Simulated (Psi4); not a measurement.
**Property calculation, with input and output: CHFNSi (part 2 of 2)**

CHFNSi, multiplicity 2, SMILES N#C[SiH]F; BLYP/def2-TZVPPD, UKS, dispersion D2, sfX2C (Psi4 1.11). The geometry comes from this level: PBE0-D4/def2-TZVP.

Geometry of the input (Å):
```
N  1.3474  -1.1640  1.3913
C  0.7138  -0.5900  0.6162
Si -0.1461  0.2976  -0.7435
F  -1.5903  -0.3471  -0.9177
H  -0.2749  1.7300  -0.3876
```

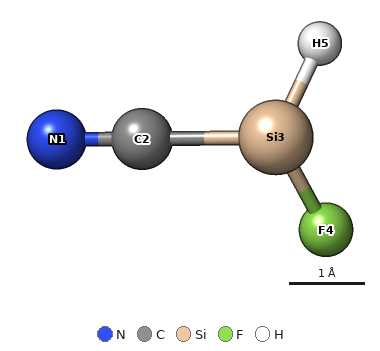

The structure (ball-and-stick view, seen on its broad side; atoms are numbered from 1 in the order of the input).

## Log, continued
```
      19A     -0.167706    20A     -0.083373    21A     -0.042603
      22A     -0.004805    23A      0.005239    24A      0.011251
      25A      0.045144    26A      0.057255    27A      0.068431
      28A      0.074075    29A      0.086581    30A      0.094825
      31A      0.115488    32A      0.120183    33A      0.131055
      34A      0.151474    35A      0.164272    36A      0.166571
      37A      0.181696    38A      0.191829    39A      0.198386
      40A      0.210344    41A      0.237128    42A      0.245397
      43A      0.254209    44A      0.266239    45A      0.276457
      46A      0.305200    47A      0.320889    48A      0.323582
      49A      0.349457    50A      0.361398    51A      0.375699
      52A      0.402386    53A      0.424343    54A      0.433182
      55A      0.440022    56A      0.443171    57A      0.472995
      58A      0.483517    59A      0.489644    60A      0.520216
      61A      0.532030    62A      0.542130    63A      0.565198
      64A      0.573020    65A      0.588972    66A      0.628169
      67A      0.644946    68A      0.670364    69A      0.696824
      70A      0.703580    71A      0.724130    72A      0.768290
      73A      0.797106    74A      0.809033    75A      0.815363
      76A      0.856725    77A      0.882401    78A      0.921443
      79A      0.927144    80A      0.968423    81A      0.986873
      82A      0.990857    83A      1.013416    84A      1.025302
      85A      1.054468    86A      1.116396    87A      1.121215
      88A      1.173680    89A      1.216869    90A      1.267899
      91A      1.333666    92A      1.345029    93A      1.369988
      94A      1.380905    95A      1.408093    96A      1.420009
      97A      1.431179    98A      1.454053    99A      1.522924
     100A      1.536227   101A      1.590975   102A      1.615982
     103A      1.654858   104A      1.664425   105A      1.806910
     106A      1.845966   107A      1.856857   108A      1.994103
     109A      2.168953   110A      2.213346   111A      2.293161
     112A      2.338976   113A      2.372347   114A      2.460302
     115A      2.491802   116A      2.510613   117A      2.586439
     118A      2.588879   119A      2.673179   120A      2.733266
     121A      2.803760   122A      2.840963   123A      3.013082
     124A      3.020979   125A      3.032037   126A      3.058682
     127A      3.180123   128A      3.234185   129A      3.247335
     130A      3.285030   131A      3.319675   132A      3.331066
     133A      3.382128   134A      3.456233   135A      3.516230
     136A      3.555964   137A      3.641361   138A      3.690646
     139A      3.868909   140A      3.869521   141A      3.919414
     142A      3.968608   143A      4.064821   144A      4.089349
     145A      4.374112   146A      4.403779   147A      4.410961
     148A      4.435442   149A      4.467063   150A      4.492340
     151A      4.612071   152A      4.614277   153A      4.906039
     154A      4.957579   155A      5.056940   156A      5.117941
     157A      5.425829   158A      5.447703   159A      5.520005
     160A      5.714010   161A      6.066090   162A      6.315325
     163A      6.681114   164A      6.706931   165A      6.713879
     166A      6.733877   167A      6.758904   168A      6.858132
     169A      6.884993   170A      7.197552   171A      8.276521
     172A      8.302463   173A      8.425825   174A      8.464606
     175A      8.794112   176A     11.937841   177A     22.469701
     178A     31.652130   179A     55.731162

    Final Occupation by Irrep:
              A
    DOCC [    18 ]
    SOCC [     1 ]
    NA   [    19 ]
    NB   [    18 ]

  @DF-UKS Final Energy:  -483.53355230204875

   => Energetics <=

    Nuclear Repulsion Energy =            130.7648012997604781
    One-Electron Energy =                -926.7107772575002400
    Two-Electron Energy =                 356.4999564160167438
    DFT Exchange-Correlation Energy =     -44.0849625892389057
    Empirical Dispersion Energy =          -0.0025701710868587
    VV10 Nonlocal Energy =                  0.0000000000000000
    Total Energy =                       -483.5335523020487472

  UHF NO Occupations:
  HONO-2 :   17  A 1.9998391
  HONO-1 :   18  A 1.9993860
  HONO-0 :   19  A 1.0000000
  LUNO+0 :   20  A 0.0006140
  LUNO+1 :   21  A 0.0001609
  LUNO+2 :   22  A 0.0000528
  LUNO+3 :   23  A 0.0000475

Computation Completed

Properties will be evaluated at   0.000000,   0.000000,   0.000000 [a0]

Properties computed using the SCF density matrix

 Multipole Moments:

 ------------------------------------------------------------------------------------
     Multipole            Electronic (a.u.)      Nuclear  (a.u.)        Total (a.u.)
 ------------------------------------------------------------------------------------

 L = 1.  Multiply by 2.5417464519 to convert [e a0] to [Debye]
 Dipole X            :          5.2560531           -5.5149768           -0.2589237
 Dipole Y            :         17.6423879          -16.8478533            0.7945345
 Dipole Z            :          9.8239297          -10.6195048           -0.7955751
 Magnitude           :                                                    1.1538052

 ------------------------------------------------------------------------------------

	total time  =         50 seconds =       0.83 minutes

Properties will be evaluated at   0.000000,   0.000000,   0.000000 [a0]
OEProp: No title given, name of density matrix used for the following properties is 'SCF alpha density'

 Electrostatic potentials at the nuclear coordinates:
 ---------------------------------------------
   Center     Electrostatic Potential (a.u.)
 ---------------------------------------------
    1  N           -18.425696310047
    2  C           -14.775462478106
    3 SI           -49.204190572564
    4  F           -26.626979431072
    5  H            -1.065154685627
 ---------------------------------------------

 Multipole Moments:

 ------------------------------------------------------------------------------------
     Multipole            Electronic (a.u.)      Nuclear  (a.u.)        Total (a.u.)
 ------------------------------------------------------------------------------------

 L = 1.  Multiply by 2.5417464519 to convert [e a0] to [Debye]
 Dipole X            :          5.2560531           -5.5149768           -0.2589237
 Dipole Y            :         17.6423879          -16.8478533            0.7945345
 Dipole Z            :          9.8239297          -10.6195048           -0.7955751
 Magnitude           :                                                    1.1538052

 L = 2.  Multiply by 1.3450342976 to convert [e a0^2] to [Debye ang]
 Quadrupole XX       :       -163.6552614          138.9192776          -24.7359837
 Quadrupole XY       :         35.5451436          -34.3601324            1.1850111
 Quadrupole XZ       :       -111.6652982          109.0017388           -2.6635594
 Quadrupole YY       :        -82.8571357           60.3152789          -22.5418568
 Quadrupole YZ       :         52.8491224          -51.4916257            1.3574968
 Quadrupole ZZ       :       -135.2682509          111.7640062          -23.5042448
 Traceless XX        :        -36.3950454           35.2530901           -1.1419553
 Traceless YY        :         44.4030803          -43.3509087            1.0521716
 Traceless ZZ        :         -8.0080349            8.0978186            0.0897837

 ------------------------------------------------------------------------------------
  Mulliken Charges: (a.u.)
   Center  Symbol    Alpha    Beta     Spin     Total
       1     N     3.64697  3.56261  0.08437 -0.20958
       2     C     2.92795  2.90907  0.01888  0.16298
       3    SI     7.25211  6.48646  0.76565  0.26143
       4     F     4.61231  4.57061  0.04169 -0.18292
       5     H     0.56066  0.47125  0.08941 -0.03191

   Total alpha = 19.00000, Total beta = 18.00000, Total charge = -0.00000

  Mayer Bond Indices:

  Total Bond Index:
  Irrep: 1 Size: 5 x 5

                 1                   2                   3                   4                   5

    1     0.00000000000000     2.30318219427514     0.18234888713909     0.00573135693495     0.01266704495506
    2     2.30318219427514     0.00000000000000     0.92242965645537     0.00970504591487     0.02366763933037
    3     0.18234888713909     0.92242965645537     0.00000000000000     1.04118597353141     0.95983741269301
    4     0.00573135693495     0.00970504591487     1.04118597353141     0.00000000000000     0.01329710450329
    5     0.01266704495506     0.02366763933037     0.95983741269301     0.01329710450329     0.00000000000000

  Alpha Contribution:
  Irrep: 1 Size: 5 x 5

                 1                   2                   3                   4                   5

    1     0.00000000000000     1.14629709479458     0.08922098095152     0.00146761950765     0.00942277479013
    2     1.14629709479458     0.00000000000000     0.46122560472751     0.00329394787561     0.01457229995182
    3     0.08922098095152     0.46122560472751     0.00000000000000     0.48254691076801     0.48292230829986
    4     0.00146761950765     0.00329394787561     0.48254691076801     0.00000000000000     0.00630050932120
    5     0.00942277479013     0.01457229995182     0.48292230829986     0.00630050932120     0.00000000000000

  Beta Contribution:
  Irrep: 1 Size: 5 x 5

                 1                   2                   3                   4                   5

    1     0.00000000000000     1.15688509948055     0.09312790618757     0.00426373742730     0.00324427016494
    2     1.15688509948055     0.00000000000000     0.46120405172786     0.00641109803926     0.00909533937854
    3     0.09312790618757     0.46120405172786     0.00000000000000     0.55863906276340     0.47691510439314
    4     0.00426373742730     0.00641109803926     0.55863906276340     0.00000000000000     0.00699659518209
    5     0.00324427016494     0.00909533937854     0.47691510439314     0.00699659518209     0.00000000000000

  Atomic Valences:

 #  #
 Irrep: 1
      1:    2.503929483304244
      2:    3.258984535975750
      3:    3.105801929818876
      4:    1.069919480884521
      5:    1.009469201481729

  Wiberg Bond Indices using Orthogonal Lowdin Orbitals:

  Total Bond Index:
  Irrep: 1 Size: 5 x 5

                 1                   2                   3                   4                   5

    1     0.00000000000000     3.45214968048980     0.43066862631066     0.04316576208772     0.02670406777344
    2     3.45214968048980     0.00000000000000     1.26344683906170     0.26729158790176     0.20349611718964
    3     0.43066862631066     1.26344683906170     0.00000000000000     2.06173766809388     0.92778686753506
    4     0.04316576208772     0.26729158790176     2.06173766809388     0.00000000000000     0.18596363816292
    5     0.02670406777344     0.20349611718964     0.92778686753506     0.18596363816292     0.00000000000000

  Alpha Contribution:
  Irrep: 1 Size: 5 x 5

                 1                   2                   3                   4                   5

    1     0.00000000000000     1.73508829282613     0.21629179901373     0.02029891714417     0.01463121730080
    2     1.73508829282613     0.00000000000000     0.71323348019219     0.13980813738578     0.11113293080472
    3     0.21629179901373     0.71323348019219     0.00000000000000     1.07694192299757     0.51358952916853
    4     0.02029891714417     0.13980813738578     1.07694192299757     0.00000000000000     0.09629108228220
    5     0.01463121730080     0.11113293080472     0.51358952916853     0.09629108228220     0.00000000000000

  Beta Contribution:
  Irrep: 1 Size: 5 x 5

                 1                   2                   3                   4                   5

    1     0.00000000000000     1.71706138766368     0.21437682729693     0.02286684494356     0.01207285047264
    2     1.71706138766368     0.00000000000000     0.55021335886951     0.12748345051597     0.09236318638492
    3     0.21437682729693     0.55021335886951     0.00000000000000     0.98479574509631     0.41419733836653
    4     0.02286684494356     0.12748345051597     0.98479574509631     0.00000000000000     0.08967255588072
    5     0.01207285047264     0.09236318638492     0.41419733836653     0.08967255588072     0.00000000000000

  Atomic Valences:

 #  #
 Irrep: 1
      1:    3.952688136661622
      2:    5.186384224642898
      3:    4.683640001001296
      4:    2.558158656246279
      5:    1.343950690661056
```

## Summary

```csv
quantity,value
outcome,converged
total energy,−483.533552 hartree
dispersion energy,−0.002570 hartree
basis functions,179
⟨S²⟩,0.752
dipole moment,2.93 D
wall time,53 s
peak memory,0.77 GiB
```

Settings noted for this run: soscf set to true.

Hardware used: one thread of Intel Xeon Platinum 8488C (Sapphire Rapids). The host was shared with other jobs.
